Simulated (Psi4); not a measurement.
## Single-point calculation, with input and output: SiHOF$_{3}$

The run: single-point calculation of SiHOF$_{3}$. Method and program: r2SCAN/6-31G*, RKS (Psi4 1.11).

The geometry comes from this level: PBE0-D4/def2-TZVP.

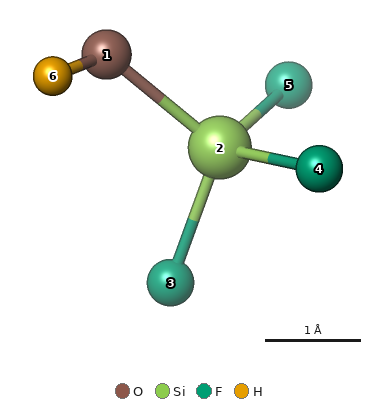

**Figure 1.** The structure as given in the input (ball-and-stick view, seen at a tilt; atoms are numbered from 1 in the order of the input). Bond lengths as drawn: F–Si 1.56 to 1.57 Å, H–O 0.96 Å and O–Si 1.60 Å.

### The input (calc.py)
```python
import psi4

psi4.set_memory('1600 MB')
psi4.set_num_threads(1)
psi4.core.set_output_file('f3hosi.out', False)

geom = psi4.geometry("""
0 1
O     -0.219800     0.531700     1.122400
Si     0.217900    -0.093400    -0.288700
F     -0.639100     0.464300    -1.482900
F      0.075600    -1.658700    -0.320700
F      1.718500     0.281100    -0.527400
H     -1.111000     0.410900     1.451000
units angstrom
symmetry c1
""")

psi4.set_options(dict(basis='6-31G*', reference='rks', scf_type='df', guess='gwh'))

E, wfn = psi4.energy("R2SCAN", return_wfn=True)
print(f'total energy {E:.8f} hartree = {E * 27.211386:.5f} eV')
```

Machine: 1 thread of Intel Xeon (Granite Rapids), 16 GiB of memory available, shared host.

Launch command:
```bash
python calc.py
```

### Output
```
=> Loading Basis Set <=

    Name: 6-31G*
    Role: ORBITAL
    Keyword: BASIS

         ---------------------------------------------------------
                                   SCF
                              RKS Reference
                        1 Threads,   1525 MiB Core
         ---------------------------------------------------------

  ==> Geometry <==

    Molecular point group: c1
    Full point group: C1

    Geometry (in Angstrom), charge = 0, multiplicity = 1:

       Center              X                  Y                   Z               Mass
    ------------   -----------------  -----------------  -----------------  -----------------
         O           -0.449307042258     0.640017613185     1.445491055068    15.994914619570
         SI          -0.011607042258     0.014917613185     0.034391055068    27.976926534650
         F           -0.868607042258     0.572617613185    -1.159808944932    18.998403162730
         F           -0.153907042258    -1.550382386815     0.002391055068    18.998403162730
         F            1.488992957742     0.389417613185    -0.204308944932    18.998403162730
         H           -1.340507042258     0.519217613185     1.774091055068     1.007825032230

  Running in c1 symmetry.

  Rotational constants: A =      0.13794  B =      0.13506  C =      0.13376 [cm^-1]
  Rotational constants: A =   4135.41368  B =   4048.88243  C =   4009.89047 [MHz]
  Nuclear repulsion =  271.040296606161803

  Charge       = 0
  Multiplicity = 1
  Electrons    = 50
  Nalpha       = 25
  Nbeta        = 25

  ==> Algorithm <==

  SCF Algorithm Type is DF.
  DIIS enabled.
  MOM disabled.
  Fractional occupation disabled.
  Guess Type is GWH.
  Energy threshold   = 1.00e-06
  Density threshold  = 1.00e-06
  Integral threshold = 1.00e-12

  ==> Primary Basis <==

  Basis Set: 6-31G*
    Blend: 6-31G*
    Number of shells: 34
    Number of basis functions: 81
    Number of Cartesian functions: 81
    Spherical Harmonics?: false
    Max angular momentum: 2

  ==> DFT Potential <==

   => LibXC <=

    Version 7.1.2

   => Composite Functional: R2SCAN <=

    r2SCAN Meta-GGA XC Functional  (0.1021/acs.jpclett.0c02405)

    Deriv               =              1
    GGA                 =           TRUE
    Meta                =           TRUE

    Exchange Hybrid     =          FALSE
    MP2 Hybrid          =          FALSE

   => Exchange Functionals <=

    1.0000   XC_MGGA_X_R2SCAN

   => Correlation Functionals <=

    1.0000   XC_MGGA_C_R2SCAN

   => LibXC Density Thresholds  <==

    XC_MGGA_C_R2SCAN:  1.00E-15
    XC_MGGA_X_R2SCAN:  1.00E-11

   => Molecular Quadrature <=

    Radial Scheme          =       TREUTLER
    Pruning Scheme         =           NONE
    Nuclear Scheme         =       TREUTLER

    Blocking Scheme        =         OCTREE
    BS radius alpha        =              1
    Pruning alpha          =              1
    Radial Points          =             75
    Spherical Points       =            302
    Total Points           =         130578
    Total Blocks           =           1033
    Max Points             =            256
    Max Functions          =             79
    Weights Tolerance      =       1.00E-15

   => Loading Basis Set <=

    Name: (6-31G* AUX)
    Role: JKFIT
    Keyword: DF_BASIS_SCF

  ==> Integral Setup <==

  DFHelper Memory: AOs need 0.027 GiB; user supplied 0.494 GiB.
  SCF_SUBTYPE=INCORE selected. In-core MEM_DF algorithm will be used.
  Using in-core AOs.

  ==> MemDFJK: Density-Fitted J/K Matrices <==

    J tasked:                   Yes
    K tasked:                    No
    wK tasked:                   No
    Memory [MiB]:               506
    Algorithm:                 Core
    Schwarz Cutoff:           1E-12
    Mask sparsity (%):       0.3353
    Fitting Condition:        1E-10

   => Auxiliary Basis Set <=

  Basis Set: (6-31G* AUX)
    Blend: CC-PVDZ-JKFIT
    Number of shells: 141
    Number of basis functions: 479
    Number of Cartesian functions: 479
    Spherical Harmonics?: false
    Max angular momentum: 3

  Cached 100.0% of DFT collocation blocks in 0.623 [GiB].

  Minimum eigenvalue in the overlap matrix is 5.3869989888E-03.
  Reciprocal condition number of the overlap matrix is 9.2529940625E-04.
    Using symmetric orthogonalization.

  ==> Pre-Iterations <==

  SCF Guess: Generalized Wolfsberg-Helmholtz applied to core Hamiltonian.

   -------------------------------------------------------
    Irrep   Nso     Nmo     Nalpha   Nbeta   Ndocc  Nsocc
   -------------------------------------------------------
     A         81      81      25      25      25       0
   -------------------------------------------------------
    Total      81      81      25      25      25       0
   -------------------------------------------------------

  ==> Iterations <==

                           Total Energy        Delta E     RMS |[F,P]|

   @DF-RKS iter   1:  -655.02970376907626   -6.55030e+02   7.40363e-02 ADIIS/DIIS
   @DF-RKS iter   2:  -658.81758303208005   -3.78788e+00   3.88139e-02 ADIIS/DIIS
   @DF-RKS iter   3:  -650.51496453107518    8.30262e+00   4.88950e-02 ADIIS/DIIS
   @DF-RKS iter   4:  -664.60485602821836   -1.40899e+01   1.06221e-02 ADIIS/DIIS
   @DF-RKS iter   5:  -664.46201236893819    1.42844e-01   1.36645e-02 ADIIS/DIIS
   @DF-RKS iter   6:  -664.87760733415280   -4.15595e-01   7.93628e-04 ADIIS/DIIS
   @DF-RKS iter   7:  -664.87835571705591   -7.48383e-04   6.53257e-04 ADIIS/DIIS
   @DF-RKS iter   8:  -664.87919306216622   -8.37345e-04   1.97480e-04 ADIIS/DIIS
   @DF-RKS iter   9:  -664.87927697078726   -8.39086e-05   3.73699e-05 DIIS
   @DF-RKS iter  10:  -664.87927880104940   -1.83026e-06   3.05819e-05 DIIS
   @DF-RKS iter  11:  -664.87928080732456   -2.00628e-06   5.91563e-06 DIIS
   @DF-RKS iter  12:  -664.87928088611000   -7.87854e-08   1.39183e-06 DIIS
   @DF-RKS iter  13:  -664.87928089159391   -5.48391e-09   1.24051e-07 DIIS
  Energy and wave function converged.

  ==> Post-Iterations <==

   Electrons on quadrature grid:
      Ntotal   =   49.9998963992 ; deviation = -1.036e-04

    Orbital Energies [Eh]
    ---------------------

    Doubly Occupied:

       1A    -65.959627     2A    -24.519642     3A    -24.519627
       4A    -24.518980     5A    -19.013855     6A     -5.317796
       7A     -3.660881     8A     -3.660407     9A     -3.659248
      10A     -1.188103    11A     -1.160759    12A     -1.159896
      13A     -1.009639    14A     -0.570557    15A     -0.509611
      16A     -0.473053    17A     -0.471502    18A     -0.426809
      19A     -0.416758    20A     -0.415652    21A     -0.397549
      22A     -0.395095    23A     -0.375711    24A     -0.355283
      25A     -0.327360

    Virtual:

      26A      0.015130    27A      0.089374    28A      0.104204
      29A      0.117260    30A      0.164012    31A      0.281897
      32A      0.303963    33A      0.314189    34A      0.321633
      35A      0.562614    36A      0.584795    37A      0.801232
      38A      0.878436    39A      0.880737    40A      0.933382
      41A      0.944826    42A      1.016886    43A      1.088689
      44A      1.164430    45A      1.166339    46A      1.191414
      47A      1.217343    48A      1.235071    49A      1.247488
      50A      1.259285    51A      1.377473    52A      1.381111
      53A      1.441518    54A      1.557704    55A      1.568218
      56A      1.690244    57A      1.715622    58A      1.734571
      59A      1.740463    60A      1.758070    61A      1.793445
      62A      1.797248    63A      1.799881    64A      1.809642
      65A      1.811492    66A      1.820455    67A      2.056857
      68A      2.119604    69A      2.180984    70A      2.197157
      71A      2.331628    72A      2.526791    73A      2.615551
      74A      2.889041    75A      2.966996    76A      3.071763
      77A      3.108623    78A      3.689827    79A      4.183502
      80A      4.193826    81A      4.509948

    Final Occupation by Irrep:
              A
    DOCC [    25 ]
    NA   [    25 ]
    NB   [    25 ]

  @DF-RKS Final Energy:  -664.87928089159391

   => Energetics <=

    Nuclear Repulsion Energy =            271.0402966061618031
    One-Electron Energy =               -1463.4698302321082792
    Two-Electron Energy =                 588.9185255108592401
    DFT Exchange-Correlation Energy =     -61.3682727765065863
    Empirical Dispersion Energy =           0.0000000000000000
    VV10 Nonlocal Energy =                  0.0000000000000000
    Total Energy =                       -664.8792808915939077

Computation Completed

Properties will be evaluated at   0.000000,   0.000000,   0.000000 [a0]

Properties computed using the SCF density matrix

 Multipole Moments:

 ------------------------------------------------------------------------------------
     Multipole            Electronic (a.u.)      Nuclear  (a.u.)        Total (a.u.)
 ------------------------------------------------------------------------------------

 L = 1.  Multiply by 2.5417464519 to convert [e a0] to [Debye]
 Dipole X            :          0.9574837           -1.6991512           -0.7416676
 Dipole Y            :         -1.0363684            1.0451710            0.0088025
 Dipole Z            :         -2.4822618            2.9554424            0.4731805
 Magnitude           :                                                    0.8798000

 ------------------------------------------------------------------------------------

	total time  =          7 seconds =       0.12 minutes
```

### Standard output
```
total energy -664.87928089 hartree = -18092.28676 eV
```

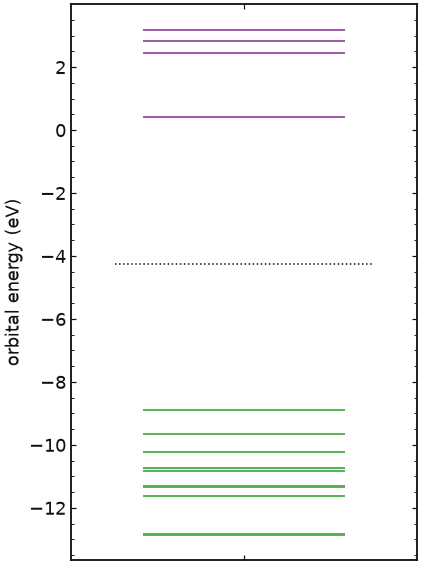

**Figure 2.** Orbital energies near the frontier; the dotted line parts filled from empty levels, and levels within 0.02 eV of each other stand side by side. Highest filled −8.91 eV, lowest empty 0.41 eV, 9.32 eV apart.

### Results in brief

| quantity | value |
| --- | --- |
| outcome | converged |
| total energy | −664.879281 hartree |
| basis functions | 81 |
| HOMO | −8.91 eV |
| LUMO | 0.41 eV |
| dipole moment | 2.24 D |
| wall time | 9.3 s |
| peak memory | 0.87 GiB |
